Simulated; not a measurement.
# AlCl₂F₂H: what the fields show

Input file:

```
crystal:
  periodic: [false, false, false]
  atoms:
    - { symbol: Al, position_ang: [0.018789, 0.246868, -0.094691] }
    - { symbol: F, position_ang: [0.031254, 0.284922, 1.575167] }
    - { symbol: Cl, position_ang: [1.786373, 0.363053, -1.149707] }
    - { symbol: F, position_ang: [-1.447523, 0.20246, -0.825195] }
    - { symbol: Cl, position_ang: [0.591211, -2.837146, 1.279456] }
    - { symbol: H, position_ang: [0.286397, -1.774757, 2.01517] }
basis:
  gaussian: { orbitals: def2-SVP }
hamiltonian:
  xc: { name: BHLYP }
relax:
  f_tol: 0.03
  max_steps: 50
output:
  orbitals: {}
```

Run with:

```sh
dft run input.yaml --threads 2 --pin off --max-ram 3072MiB --backend cpu --events-out ev --progress --plain --runs-dir out
```

The fields are those of the run's last geometry, not of the input's.

Level of theory: RKS BHLYP/def2-SVP.

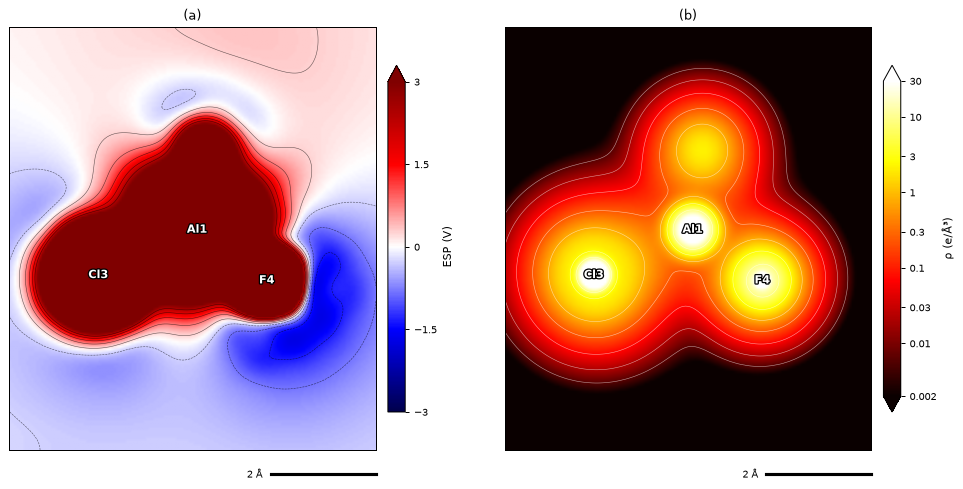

Figure 1. (a) electrostatic potential; (b) total electron density on the plane of atoms Cl3, Al1 and F4.

Read the bonding off the picture.

Answer.
- The section cuts through Al, Cl and F sites.
- Al–F (1.64 Å): the density is about 0.84 e/Å³ at the midpoint.
- Al–Cl (2.08 Å): ρ at the midpoint is about 0.75 e/Å³.
- In this plane, outside the dense part of the molecule, the potential is most negative (−1.7 V) near F4.

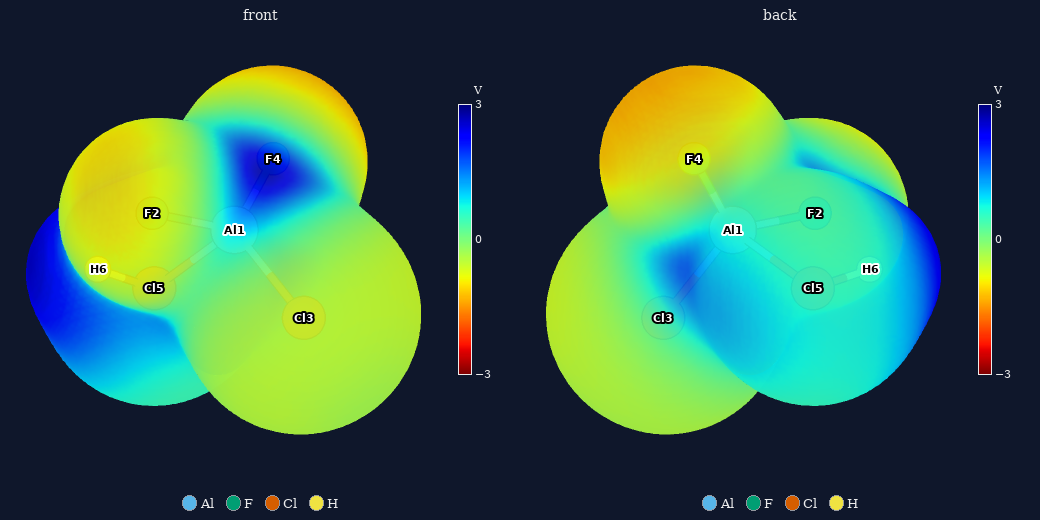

Figure 2. The molecular electrostatic potential painted on the density surface at 0.001 e/bohr³, seen from the front and from behind; red is negative and blue positive.

Which sites attract a positive test charge, and which a negative one?

Answer. A positive charge is drawn to the negative regions and a negative charge to the positive ones. The most negative region (about −1.4 V, or −32 kcal/mol for a unit charge) lies over F4, the most positive (about +2.6 V, or +60 kcal/mol for a unit charge) over Al1 and H6.

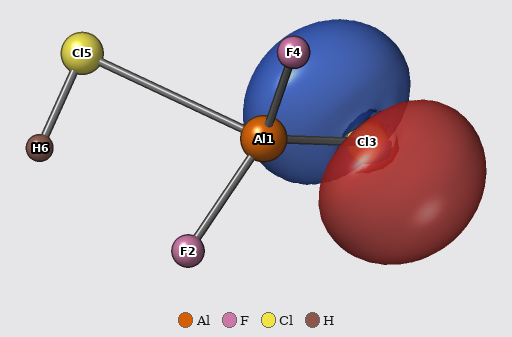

Figure 3. The HOMO−1 at ±0.15 Å⁻³ᐟ² (red and blue are the two phases), seen from one side.

What is the character of this orbital?

Answer. By Hirshfeld shares it lies mainly on Cl3 (about 90 %); largely a lone pair of Cl3. Its energy is −10.58 eV.

Timing: a run of the BHLYP/def2-SVP relaxation behind this (6 atoms in its input) took 25 s (wall time) on 2 threads of Intel Xeon Platinum 8175M (Skylake/Cascade Lake), with a peak memory of 0.19 GiB. The host was shared, and the program was a development build.
